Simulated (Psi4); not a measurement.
Single-point calculation, with input and output: BNH₆

The run: single-point calculation of BNH₆, SMILES [BH3-][NH3+]. Method and program: CASSCF/cc-pVDZ, RHF (Psi4 1.11).

The geometry comes from this level: PBE0-D4/def2-TZVP.

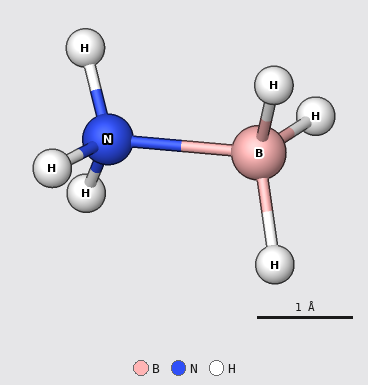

Fig. 1: The structure as given in the input (ball-and-stick view, seen at a tilt).

**Summary**

| quantity | value |
| --- | --- |
| outcome | converged |
| total energy | −82.668581 hartree |
| SCF energy | −82.623777 hartree |
| CASSCF energy | −82.668581 hartree |
| correlation energy | −0.044804 hartree |
| basis functions | 58 |
| hardware | 1 thread of Intel Xeon @ 2.50GHz (Skylake/Cascade Lake), 16 GiB of memory available, shared host |
| wall time | 27 s |
| peak memory | 0.24 GiB |

**Notes**

Further notes kept with the run: active space taken by orbital order; may be a local solution.

**The input (job.dat)**
```
memory 1600 mb

molecule mol {
  0 1
  B     -0.191300     0.250800    -0.775400
  N      0.206500    -0.255100     0.731700
  H     -0.078200    -0.728400    -1.481000
  H     -1.332600     0.649700    -0.687200
  H      0.604400     1.126600    -1.038400
  H      0.140800     0.507000     1.398700
  H      1.156600    -0.611300     0.755300
  H     -0.414000    -0.996500     1.040500
  units angstrom
  symmetry c1
}

set globals {
  basis cc-pVDZ
  puream true
  scf_type df
  restricted_docc [6]
  active [7]
  mcscf_type df
  mcscf_maxiter 80
  mcscf_r_convergence 0.0001
  mcscf_e_convergence 1e-06
  nat_orbs true
}

e_tot, wfn = energy('casscf', return_wfn=True)
```

Run as:
```bash
psi4 job.dat job.out -n 1
```

**Output**
```
Psi4 1.11 release

   => Loading Basis Set <=

    Name: CC-PVDZ
    Role: ORBITAL
    Keyword: BASIS

         ---------------------------------------------------------
                                   SCF
                              RHF Reference
                        1 Threads,   1525 MiB Core
         ---------------------------------------------------------

  ==> Geometry <==

    Molecular point group: c1
    Full point group: C1

    Geometry (in Angstrom), charge = 0, multiplicity = 1:

       Center              X                  Y                   Z               Mass
    ------------   -----------------  -----------------  -----------------  -----------------
         B           -0.219090593239     0.278629458998    -0.830045068460    11.009305360000
         N            0.178709406761    -0.227270541002     0.677054931540    14.003074004430
         H           -0.105990593239    -0.700570541002    -1.535645068460     1.007825032230
         H           -1.360390593239     0.677529458998    -0.741845068460     1.007825032230
         H            0.576609406761     1.154429458998    -1.093045068460     1.007825032230
         H            0.113009406761     0.534829458998     1.344054931540     1.007825032230
         H            1.128809406761    -0.583470541002     0.700654931540     1.007825032230
         H           -0.441790593239    -0.968670541002     0.985854931540     1.007825032230

  Running in c1 symmetry.

  Rotational constants: A =      2.46006  B =      0.59897  C =      0.59896 [cm^-1]
  Rotational constants: A =  73750.85617  B =  17956.54550  C =  17956.43346 [MHz]
  Nuclear repulsion =   40.754562783001887

  Charge       = 0
  Multiplicity = 1
  Electrons    = 18
  Nalpha       = 9
  Nbeta        = 9

  ==> Algorithm <==

  SCF Algorithm Type is DF.
  DIIS enabled.
  MOM disabled.
  Fractional occupation disabled.
  Guess Type is SAD.
  Energy threshold   = 1.00e-08
  Density threshold  = 1.00e-08
  Integral threshold = 1.00e-12

  ==> Primary Basis <==

  Basis Set: CC-PVDZ
    Blend: CC-PVDZ
    Number of shells: 30
    Number of basis functions: 58
    Number of Cartesian functions: 60
    Spherical Harmonics?: true
    Max angular momentum: 2

   => Loading Basis Set <=

    Name: (CC-PVDZ AUX)
    Role: JKFIT
    Keyword: DF_BASIS_SCF

  ==> Integral Setup <==

  DFHelper Memory: AOs need 0.008 GiB; user supplied 1.118 GiB.
  SCF_SUBTYPE=INCORE selected. In-core MEM_DF algorithm will be used.
  Using in-core AOs.

  ==> MemDFJK: Density-Fitted J/K Matrices <==

    J tasked:                   Yes
    K tasked:                   Yes
    wK tasked:                   No
    Memory [MiB]:              1144
    Algorithm:                 Core
    Schwarz Cutoff:           1E-12
    Mask sparsity (%):       0.0000
    Fitting Condition:        1E-10

   => Auxiliary Basis Set <=

  Basis Set: (CC-PVDZ AUX)
    Blend: CC-PVDZ-JKFIT
    Number of shells: 102
    Number of basis functions: 278
    Number of Cartesian functions: 312
    Spherical Harmonics?: true
    Max angular momentum: 3

  Minimum eigenvalue in the overlap matrix is 8.1882786080E-03.
  Reciprocal condition number of the overlap matrix is 1.4840977476E-03.
    Using symmetric orthogonalization.

  ==> Pre-Iterations <==

  SCF Guess: Superposition of Atomic Densities via on-the-fly atomic UHF (no occupation information).

   -------------------------
    Irrep   Nso     Nmo
   -------------------------
     A         58      58
   -------------------------
    Total      58      58
   -------------------------

  ==> Iterations <==

                           Total Energy        Delta E     RMS |[F,P]|

   @DF-RHF iter SAD:   -82.00790051925109   -8.20079e+01   0.00000e+00
   @DF-RHF iter   1:   -82.54122303761886   -5.33323e-01   5.96538e-03 DIIS/ADIIS
   @DF-RHF iter   2:   -82.61461398256085   -7.33909e-02   2.15348e-03 DIIS/ADIIS
   @DF-RHF iter   3:   -82.62276583853142   -8.15186e-03   5.78652e-04 DIIS/ADIIS
   @DF-RHF iter   4:   -82.62370449572903   -9.38657e-04   1.79002e-04 DIIS/ADIIS
   @DF-RHF iter   5:   -82.62377251408529   -6.80184e-05   3.06513e-05 DIIS
   @DF-RHF iter   6:   -82.62377658900982   -4.07492e-06   5.54952e-06 DIIS
   @DF-RHF iter   7:   -82.62377671973698   -1.30727e-07   1.04918e-06 DIIS
   @DF-RHF iter   8:   -82.62377672395922   -4.22224e-09   1.66347e-07 DIIS
   @DF-RHF iter   9:   -82.62377672407769   -1.18462e-10   2.25090e-08 DIIS
   @DF-RHF iter  10:   -82.62377672407966   -1.97531e-12   4.03022e-09 DIIS
  Energy and wave function converged.

  ==> Post-Iterations <==

    Orbital Energies [Eh]
    ---------------------

    Doubly Occupied:

       1A    -15.650114     2A     -7.530357     3A     -1.250586
       4A     -0.726430     5A     -0.726392     6A     -0.711127
       7A     -0.509058     8A     -0.408645     9A     -0.408626

    Virtual:

      10A      0.136603    11A      0.215111    12A      0.215118
      13A      0.287324    14A      0.309316    15A      0.309326
      16A      0.315296    17A      0.472477    18A      0.472488
      19A      0.578647    20A      0.660564    21A      0.660603
      22A      0.753803    23A      0.841328    24A      0.841357
      25A      0.847405    26A      0.950079    27A      0.950081
      28A      0.958112    29A      1.015439    30A      1.015457
      31A      1.055137    32A      1.408936    33A      1.408954
      34A      1.513730    35A      1.550568    36A      1.550582
      37A      1.654467    38A      1.674809    39A      1.774742
      40A      1.954520    41A      1.954559    42A      1.979161
      43A      2.064770    44A      2.064774    45A      2.180530
      46A      2.180613    47A      2.195566    48A      2.430417
      49A      2.430450    50A      2.513567    51A      2.586510
      52A      2.586580    53A      2.637541    54A      2.769763
      55A      2.769784    56A      2.933704    57A      3.263609
      58A      3.263629

    Final Occupation by Irrep:
              A
    DOCC [     9 ]
    NA   [     9 ]
    NB   [     9 ]

  @DF-RHF Final Energy:   -82.62377672407966

   => Energetics <=

    Nuclear Repulsion Energy =             40.7545627830018873
    One-Electron Energy =                -190.9140069256736183
    Two-Electron Energy =                  67.5356674185920696
    Total Energy =                        -82.6237767240796614

Computation Completed

Properties will be evaluated at   0.000000,   0.000000,   0.000000 [a0]

Properties computed using the SCF density matrix

 Multipole Moments:

 ------------------------------------------------------------------------------------
     Multipole            Electronic (a.u.)      Nuclear  (a.u.)        Total (a.u.)
 ------------------------------------------------------------------------------------

 L = 1.  Multiply by 2.5417464519 to convert [e a0] to [Debye]
 Dipole X            :          0.4159718            0.1242860            0.5402578
 Dipole Y            :         -0.5288105           -0.1581129           -0.6869234
 Dipole Z            :          1.5755424            0.4708985            2.0464409
 Magnitude           :                                                    2.2252331

 ------------------------------------------------------------------------------------

	total time  =          1 seconds =       0.02 minutes
  Constructing Basis Sets for MCSCF...

   => Loading Basis Set <=

    Name: (CC-PVDZ AUX)
    Role: JKFIT
    Keyword: DF_BASIS_SCF

         ---------------------------------------------------------
                Multi-Configurational Self-Consistent Field
                            (a 'D E T C I' module)

         ---------------------------------------------------------

   ==> Parameters <==

    EX LEVEL       =        6      H0 BLOCKSIZE  =     1000
    VAL EX LEVEL   =        0      H0 GUESS SIZE =     1000
    H0COUPLINGSIZE =        0      H0 COUPLING   =       NO
    MAXITER        =       12      NUM PRINT     =       20
    NUM ROOTS      =        1      ICORE         =        1
    PRINT LVL      =        1      FCI           =      YES
    R CONV         = 1.00e-07      MIXED         =      YES
    E CONV         = 1.00e-06      MIXED4        =      YES
    R4S            =       NO      REPL OTF      =       NO
    DIAG METHOD    =      SEM      FOLLOW ROOT   =        0
    PRECONDITIONER = DAVIDSON      UPDATE        = DAVIDSON
    S              =   0.0000      Ms0           =      YES
    GUESS VECTOR   =  H0BLOCK      OPENTYPE      =     NONE
    COLLAPSE SIZE  =        1      HD AVG        = EVANGELISTI
    MAX NUM VECS   =       13      REF SYM       =     AUTO
    IOPEN        =       NO

    EX ALLOW       =  1  1  1  1  1  1
    STATE AVERAGE  =  0(1.00)

   ==> CI Orbital and Space information <==

   ------------------------------------
               Space    Total     A
   ------------------------------------
                 Nso       58    58
                 Nmo       58    58
               Ndocc        9     9
               Nsocc        0     0
   ------------------------------------
               MCSCF Spaces
   ------------------------------------
         Frozen DOCC        0     0
     Restricted DOCC        6     6
              Active        7     7
     Restricted UOCC       45    45
         Frozen UOCC        0     0
   ------------------------------------

   ==> Setting up CI strings <==

    There are 35 alpha and 35 beta strings
    The CI space requires 1225 (1.22E+03) determinants and 1 blocks

   ==> Setting up DF-MCSCF integrals <==

  DFHelper Memory: AOs need 0.008 GiB; user supplied 1.192 GiB.
  SCF_SUBTYPE=INCORE selected. In-core MEM_DF algorithm will be used.
  Using in-core AOs.

  ==> MemDFJK: Density-Fitted J/K Matrices <==

    J tasked:                   Yes
    K tasked:                   Yes
    wK tasked:                   No
    Memory [MiB]:              1220
    Algorithm:                 Core
    Schwarz Cutoff:           1E-12
    Mask sparsity (%):       0.0000
    Fitting Condition:        1E-10

   => Auxiliary Basis Set <=

  Basis Set: (CC-PVDZ AUX)
    Blend: CC-PVDZ-JKFIT
    Number of shells: 102
    Number of basis functions: 278
    Number of Cartesian functions: 312
    Spherical Harmonics?: true
    Max angular momentum: 3

  DFHelper Memory: AOs need 0.008 GiB; user supplied 1.192 GiB.
  SCF_SUBTYPE=INCORE selected. In-core MEM_DF algorithm will be used.
  Using in-core AOs.

   ==> Starting DF-MCSCF iterations <==

           Iter         Total Energy       Delta E   Orb RMS    CI RMS  NCI NORB
   @DF-MCSCF  1:    -82.625067788178   -1.2911e-03  2.94e-04  2.04e-07    4    1  Initial CI
      Warning! Maxstep = 1.01, scaling to 0.50
   @DF-MCSCF  2:    -82.630299491682   -5.2317e-03  8.79e-04  1.73e-07    8    1  TS
   @DF-MCSCF  3:    -82.640022144617   -9.7227e-03  1.14e-03  8.20e-07    8    1  TS
   @DF-MCSCF  4:    -82.646066808928   -6.0447e-03  9.49e-04  7.32e-07    8    1  TS, DIIS
   @DF-MCSCF  5:    -82.653905706783   -7.8389e-03  1.35e-03  3.23e-07    9    1  TS, DIIS
   @DF-MCSCF  6:    -82.656346598304   -2.4409e-03  1.27e-03  3.65e-07    8    1  TS, DIIS
   @DF-MCSCF  7:    -82.654953537092    1.3931e-03  1.33e-03  9.07e-07    7    1  TS, DIIS
   @DF-MCSCF  8:    -82.659209129922   -4.2556e-03  1.11e-03  6.03e-07    8    1  TS, DIIS
   @DF-MCSCF  9:    -82.661649779760   -2.4406e-03  9.46e-04  9.02e-07    7    1  TS, DIIS
   @DF-MCSCF 10:    -82.661168353614    4.8143e-04  1.07e-03  5.00e-07    7    1  TS, DIIS
   @DF-MCSCF 11:    -82.660966557917    2.0180e-04  1.07e-03  6.04e-07    6    1  TS, DIIS
   @DF-MCSCF 12:    -82.661247827507   -2.8127e-04  1.07e-03  3.86e-07    7    1  TS, DIIS
   @DF-MCSCF 13:    -82.666524760426   -5.2769e-03  6.30e-04  8.10e-07    7    1  TS, DIIS
   @DF-MCSCF 14:    -82.665696992883    8.2777e-04  7.11e-04  4.45e-07    7    1  TS, DIIS
   @DF-MCSCF 15:    -82.665678949782    1.8043e-05  7.33e-04  1.93e-07    7    1  TS, DIIS
   @DF-MCSCF 16:    -82.665995963079   -3.1701e-04  6.72e-04  3.28e-07    7    1  TS, DIIS
   @DF-MCSCF 17:    -82.666359298318   -3.6334e-04  4.50e-04  5.48e-07    7    1  TS, DIIS
   @DF-MCSCF 18:    -82.666478825591   -1.1953e-04  3.69e-04  1.87e-07    7    1  TS, DIIS
   @DF-MCSCF 19:    -82.667071635810   -5.9281e-04  2.34e-04  7.35e-08    8    1  TS, DIIS
   @DF-MCSCF 20:    -82.667164503995   -9.2868e-05  2.51e-04  2.30e-07    7    1  TS, DIIS
   @DF-MCSCF 21:    -82.667105336966    5.9167e-05  2.41e-04  1.21e-07    7    1  TS, DIIS
   @DF-MCSCF 22:    -82.667261092310   -1.5576e-04  2.29e-04  6.13e-08    8    1  TS, DIIS
   @DF-MCSCF 23:    -82.667193691799    6.7401e-05  2.36e-04  9.54e-08    7    1  TS, DIIS
   @DF-MCSCF 24:    -82.667476996263   -2.8330e-04  2.05e-04  4.40e-08    8    1  TS, DIIS
   @DF-MCSCF 25:    -82.667573114468   -9.6118e-05  2.11e-04  1.66e-07    7    1  TS, DIIS
   @DF-MCSCF 26:    -82.667653990908   -8.0876e-05  2.25e-04  1.01e-07    7    1  TS, DIIS
   @DF-MCSCF 27:    -82.667870838130   -2.1685e-04  2.18e-04  2.20e-07    7    1  TS, DIIS
   @DF-MCSCF 28:    -82.668044987362   -1.7415e-04  2.11e-04  9.35e-08    7    1  TS, DIIS
   @DF-MCSCF 29:    -82.668241738702   -1.9675e-04  1.69e-04  1.98e-07    7    1  TS, DIIS
   @DF-MCSCF 30:    -82.668416917893   -1.7518e-04  1.26e-04  1.07e-07    7    1  TS, DIIS
   @DF-MCSCF 31:    -82.668530239586   -1.1332e-04  1.03e-04  2.86e-08    8    1  TS, DIIS
   @DF-MCSCF 32:    -82.668601581468   -7.1342e-05  1.00e-04  2.18e-08    8    1  TS, DIIS
   @DF-MCSCF 33:    -82.668731052324   -1.2947e-04  1.06e-04  3.11e-08    8    1  TS, DIIS
   @DF-MCSCF 34:    -82.668816006997   -8.4955e-05  1.19e-04  7.23e-08    7    1  TS, DIIS
   @DF-MCSCF 35:    -82.668784094017    3.1913e-05  1.13e-04  2.92e-08    7    1  TS, DIIS
   @DF-MCSCF 36:    -82.668693610360    9.0484e-05  9.06e-05  1.07e-07    7    1  TS, DIIS
   @DF-MCSCF 37:    -82.668637582620    5.6028e-05  6.90e-05  2.18e-08    8    1  TS, DIIS
   @DF-MCSCF 38:    -82.668659310380   -2.1728e-05  7.39e-05  5.50e-08    7    1  TS, DIIS
   @DF-MCSCF 39:    -82.668621096830    3.8214e-05  6.34e-05  6.13e-08    7    1  TS, DIIS
   @DF-MCSCF 40:    -82.668579103421    4.1993e-05  5.00e-05  1.17e-08    8    1  TS, DIIS
   @DF-MCSCF 41:    -82.668555144577    2.3959e-05  3.78e-05  1.17e-08    8    1  TS, DIIS
   @DF-MCSCF 42:    -82.668556825291   -1.6807e-06  3.14e-05  3.67e-08    7    1  TS, DIIS
   @DF-MCSCF 43:    -82.668560788741   -3.9634e-06  2.62e-05  6.04e-09    8    1  TS, DIIS
   @DF-MCSCF 44:    -82.668566431823   -5.6431e-06  2.36e-05  6.43e-09    8    1  TS, DIIS
   @DF-MCSCF 45:    -82.668574505659   -8.0738e-06  2.23e-05  6.10e-09    8    1  TS, DIIS
   @DF-MCSCF 46:    -82.668582462639   -7.9570e-06  2.29e-05  4.34e-09    8    1  TS, DIIS
   @DF-MCSCF 47:    -82.668581454645    1.0080e-06  2.27e-05  1.33e-08    6    1  TS, DIIS
   @DF-MCSCF 48:    -82.668580593444    8.6120e-07  2.24e-05  4.15e-09    7    1  TS, DIIS

          @DF-MCSCF has converged!

   @DF-MCSCF Final Energy:  -82.668580593444403

   Computing CI Natural Orbitals

   ==> Starting CI iterations <==

    H0 Block Eigenvalue = -82.66855197

    Simultaneous Expansion Method (Block Davidson Method)
    Using 1 initial trial vectors

     Iter   Root       Total Energy       Delta E      C RMS

   @CI  0:     0    -82.668551966166   -8.5107E+00   1.0212E-02
   @CI  1:     0    -82.668580173659   -2.8207E-05   1.1419E-03
   @CI  2:     0    -82.668580576988   -4.0333E-07   1.9512E-04 c

   ==> Energetics <==

    SCF energy =          -82.623776724079661
    Total MCSCF energy =  -82.668580593444403

   ==> MCSCF root 0 information <==

    MCSCF Root 0 energy =   -82.668580576988120

   Active Space Natural occupation numbers:

         A   1.983368         A   1.980683         A   1.980603
         A   0.019123         A   0.017156         A   0.017137
         A   0.001931

   The 20 most important determinants:

    *   1    0.986207  (    0,    0)  7AX 8AX 9AX
    *   2   -0.058849  (   11,   11)  7AX 9AX 12AX
    *   3   -0.058580  (    4,    4)  7AX 8AX 11AX
    *   4   -0.042064  (    3,    3)  8AX 9AX 10AX
    *   5    0.037429  (    3,    4)  7AB 8AX 9AA 10AA 11AB
    *   6    0.037429  (    4,    3)  7AA 8AX 9AB 10AB 11AA
    *   7    0.036924  (    3,   11)  7AB 8AA 9AX 10AA 12AB
    *   8    0.036924  (   11,    3)  7AA 8AB 9AX 10AB 12AA
    *   9   -0.030877  (    1,    1)  7AX 8AX 10AX
    *  10   -0.030437  (    2,    2)  7AX 9AX 10AX
    *  11    0.028339  (    1,    6)  7AA 8AX 9AB 10AA 11AB
    *  12    0.028339  (    6,    1)  7AB 8AX 9AA 10AB 11AA
    *  13    0.027883  (    2,   12)  7AA 8AB 9AX 10AA 12AB
    *  14    0.027883  (   12,    2)  7AB 8AA 9AX 10AB 12AA
    *  15   -0.025762  (    4,   11)  7AX 8AA 9AB 11AA 12AB
    *  16   -0.025762  (   11,    4)  7AX 8AB 9AA 11AB 12AA
    *  17   -0.021194  (    6,    6)  8AX 9AX 11AX
    *  18   -0.020929  (   12,   12)  8AX 9AX 12AX
    *  19   -0.019509  (    5,   10)  7AX 8AB 9AA 11AA 12AB
    *  20   -0.019509  (   10,    5)  7AX 8AA 9AB 11AB 12AA

Properties will be evaluated at   0.000000,   0.000000,   0.000000 [a0]

Properties computed using the CASSCF density matrix

 Multipole Moments:

 ------------------------------------------------------------------------------------
     Multipole            Electronic (a.u.)      Nuclear  (a.u.)        Total (a.u.)
 ------------------------------------------------------------------------------------

 L = 1.  Multiply by 2.5417464519 to convert [e a0] to [Debye]
 Dipole X            :          0.4129649            0.1242860            0.5372509
 Dipole Y            :         -0.5244915           -0.1581129           -0.6826044
 Dipole Z            :          1.5626153            0.4708985            2.0335138
 Magnitude           :                                                    2.2112815

 ------------------------------------------------------------------------------------

    Psi4 run time: 0:00:25.85
```
